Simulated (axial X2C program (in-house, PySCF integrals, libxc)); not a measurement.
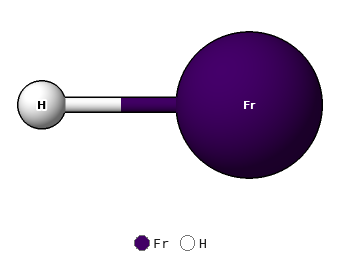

**Figure 1.** The molecule at the reference distance of 2.517 Å.

**Relativistic diatomic calculation, with input and output: FrH**

FrH, single determinant with Ω = 0. Computed at this level: HF, two-component X2C with atomic mean-field Coulomb and Gaunt terms, Fr dyall-cv3z, H dyall-v3z (cores contracted) (axial X2C program (in-house, PySCF integrals, libxc)).

### Input file
```
{"zs": [87, 1], "q": 0, "bas": ["dyall-cv3z", "dyall-v3z"], "levels": ["PBE0", "HF", "B97-3"], "cc": true, "r0": 2.55, "thr": -2.0, "nmax": 90, "npts": 10, "nst": 2, "ntry": 6}
```

The line is the task of a batch: nuclear charges, charge, bases, the levels to run, a first guess of the distance and further settings. This report covers HF with spin-orbit coupling. The log is that of the reference distance 2.517 Å.

Hardware: 1 thread of Arm Neoverse V1, 24 GiB of memory available, shared host.

Launched within a batch (the task file carries these settings):
```bash
python <driver script> task.json out
```

### Log
```
two-component X2C + atomic mean field  HF
basis functions 198  fitting functions 1021  grid points 5074
iter        total energy     max residual
   1     -24274.507232050     1.23e+00
   2     -24274.536219463     1.11e-02
   3     -24274.536827374     1.97e-02
   4     -24274.536908557     3.49e-03
   5     -24274.536919776     1.64e-03
   6     -24274.536920929     3.98e-04
   7     -24274.536921030     3.72e-05
   8     -24274.536921040     3.00e-05
   9     -24274.536921040     4.85e-06
  10     -24274.536921040     9.08e-07
converged
one-electron -33081.28338270  Coulomb 9246.15386443  exact exchange -432.72526107  xc functional 0.00000000  nuclear repulsion 18.29098822  atomic mean-field constant -24.97312993
correlated 10  virtual 228  natural virtual 90  E(MP2) -0.169893242  MP2 remainder -0.004835727
iter   CCSD correlation   residual
   1     -0.180691866   9.17e-02
   2     -0.185862412   3.47e-02
   3     -0.186343619   1.23e-02
   4     -0.186342857   6.35e-03
   5     -0.186367042   1.76e-03
   6     -0.186366802   3.86e-04
   7     -0.186368381   9.52e-05
   8     -0.186368582   2.68e-05
   9     -0.186368456   8.52e-06
  10     -0.186368444   3.00e-06
(T) -0.004998684271163158  T1 0.0178  D1 0.0389  max T2 0.079
```

### The points of the curve

```
R (Å)    E (hartree)  dipole (D; origin at the first atom, positive when the second is positive)  highest filled (eV)  lowest empty (eV)
2.190  −24274.523744                                                                       −6.74                −6.31               0.06
2.291  −24274.530147                                                                       −7.31                −6.31               0.02
2.366  −24274.533420                                                                       −7.72                −6.30              −0.01
2.442  −24274.535619                                                                       −8.11                −6.27              −0.03
2.517  −24274.536921                                                                       −8.50                −6.24              −0.06
2.605  −24274.537506                                                                       −8.95                −6.18              −0.09
2.693  −24274.537273                                                                       −9.38                −6.12              −0.12
2.807  −24274.536036                                                                       −9.94                −6.03              −0.16
2.945  −24274.533465                                                                      −10.60                −5.91              −0.21
3.146  −24274.528368                                                                      −11.56                −5.74              −0.29
```

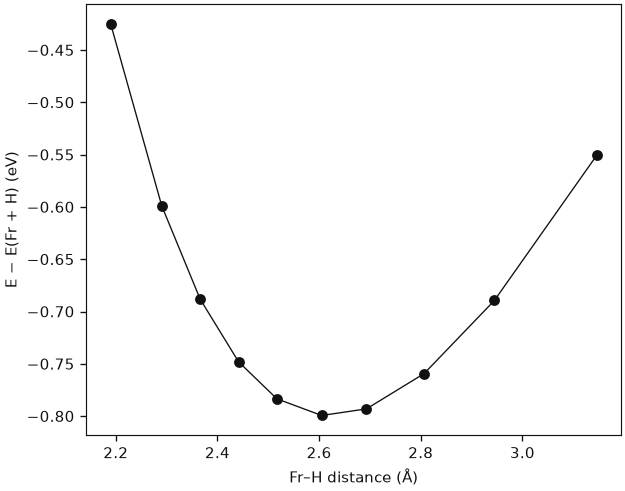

**Figure 2.** Energy at 10 bond lengths, for one set of occupations held fixed; the line joins the points. A polynomial of degree 6 through 9 points gives rₑ = 2.621 Å, ωₑ = 861.8 cm⁻¹, ωₑxₑ = 11 cm⁻¹ and Bₑ = 2.445 cm⁻¹. The minimum lies 0.80 eV below Fr + H, each computed as one determinant at the same level.

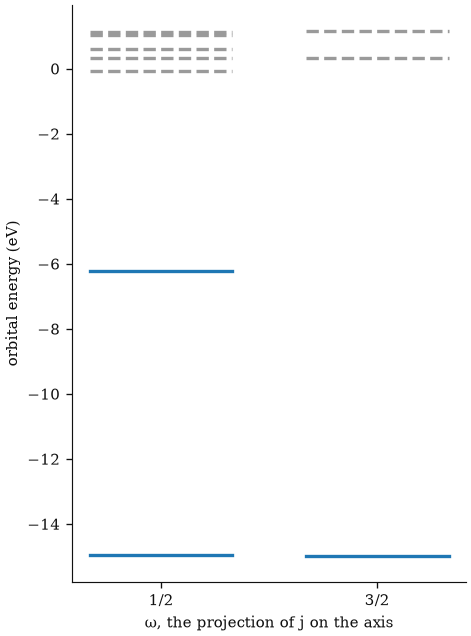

**Figure 3.** Orbital energies near the frontier at 2.52 Å, filled (solid) and empty (dashed); the Kramers partners at −ω are degenerate and not drawn. The highest filled spinor (1/2; 64 % H s, 14 % Fr s) lies at −6.24 eV, the lowest empty one (1/2; 62 % Fr s, 36 % Fr p) at −0.06 eV.

### Key numbers

```tsv
quantity	value
outcome	converged
bond length rₑ	2.621 Å
ωₑ	861.8 cm⁻¹
energy at the minimum	−24274.53752 hartree
depth below the fragments	0.80 eV
wall time	3.5 s
peak memory	0.67 GiB
```

### Notes

Hartree–Fock lacks correlation, so it usually binds too weakly.
